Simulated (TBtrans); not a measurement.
# Electron transmission: pyrimidinedithiol between two carbon chains

The transmission of pyrimidinedithiol between two carbon chains, at zero bias (PBE in SIESTA and TBtrans, SZP basis). The grey steps count the channels that the perfect lead has open at each energy, the most that could pass. Both spins are treated alike.

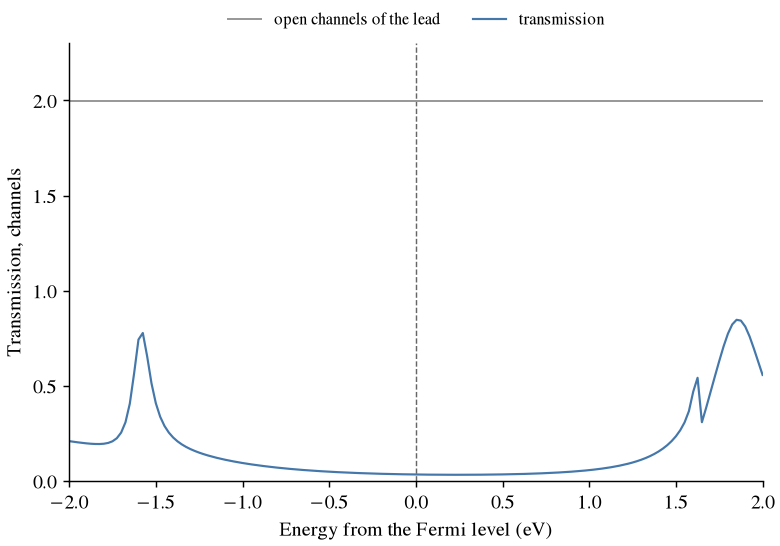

At the Fermi level the lead offers two channels for each spin, of which 0.0342 gets through. That makes a conductance of 0.0342 G₀ (G₀ = 2e²/h). Within this window the smallest share passes near 0.2 eV: 0.033 of two channels. The leads are straight, evenly spaced chains, which a free chain of such atoms needn't be. Semilocal functionals put molecular levels too close to the Fermi level, which as a rule makes such conductances too large.

Unless a measurement is named, the values are calculated.

Cost of the run (TBtrans, transmission, PBE, HC10SN, 26 atoms, k-mesh 1×1×2, basis SZP, transverse mesh 1×1): 1.5 s of wall time on 4 MPI ranks of Arm Neoverse V1, shared host. The earlier runs whose files it reads are not counted.
